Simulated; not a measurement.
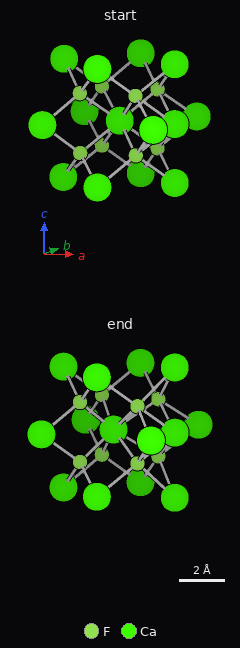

The structure of a defect cell of composition F$_{64}$Ca$_{33}$ (cell charge +2) before (top) and after (bottom) a relaxation, at one scale.

The picture is a ball-and-stick view of the atoms within 4.2 Å of the atom that moves most (axes of the cell of the calculation (origin shifted)), seen slightly off an axis.

Level of theory: DFT, PBEsol, PAW, plane waves. Settings: plane-wave cutoff 420 eV; k-point mesh 1 × 1 × 1; mesh shifted by (0.25, 0.25, 0.25); no spin polarisation; atoms relaxed in a fixed cell; force threshold 0.03 eV/Å; at most 80 steps.

What changed between the two?

The atom that moves furthest is a Ca atom (0.31 Å along −a). Largest moves by element: Ca 0.31 Å, F 0.12 Å. The cell stays as it was. Near-neighbour distances that change, for instance: Ca–Ca 2.663 → 2.984 Å, Ca–Ca 2.686 → 2.984 Å, Ca–Ca 2.733 → 2.984 Å, Ca–F 2.422 → 2.229 Å. Bond angles that change, for instance: Ca–F–Ca 110.9° → 102.6°, Ca–F–Ca 110.7° → 102.5°, Ca–F–Ca 69.4° → 77.4°. Over 3 accepted moves (4 points after the start) the energy falls by 4.441 eV per cell of the calculation. Largest force component: 4.7 eV/Å at the start, 0.0064 eV/Å at the end. 1 step only repeated the SCF at the same geometry. The run took 11 s on 1 × NVIDIA H100 80GB HBM3 with 4 threads of AMD EPYC 7R13 Processor, peak memory 1.5 GiB.

Limits of the set-up: the cell is charged, on a uniform background, and energies carry no finite-size correction.
